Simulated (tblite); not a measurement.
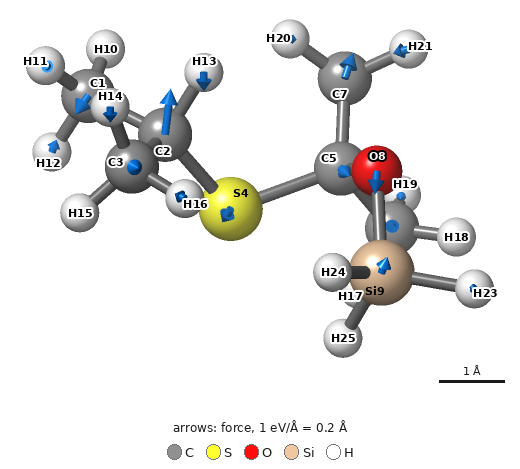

Starting geometry of C6H16OSSi with the computed forces as blue arrows. Style: ball-and-stick. Shown from a free direction.

Method: tblite, GFN2-xTB geometry optimisation, gas phase. 

### What follows when this structure is relaxed?

It isn't relaxed: the largest force vector, on a C atom, is 3.59 eV/Å. The final displacements have little in common with the starting forces (cosine between the two patterns 0.12). Over 177 geometry steps the energy falls by 1.099 eV. The largest move after the best rigid fit is that of an H atom, 1.39 Å. Largest moves by element: H 1.39 Å, C 0.68 Å, Si 0.45 Å, S 0.37 Å, O 0.27 Å. Near-neighbour distances that change, for instance: S–Si 3.133 → 3.588 Å, O–Si 1.704 → 1.623 Å, C–H 1.158 → 1.092 Å, C–S 1.783 → 1.843 Å. Among the angles between lasting bonds that change: C–O–Si 113.7° → 132.6°, C–C–H 100.8° → 111.0°, O–Si–H 108.1° → 98.3°. Among other motions, groups turn about O–Si by about 45°, C–C by about 40°, C–C by about 25°.

Timing: the GFN2-xTB geometry optimisation behind this (25 atoms in its input) took 2 s (wall time) on one thread of Arm Neoverse V1, with a peak memory of 0.18 GiB. The host was shared, so the time is rough.
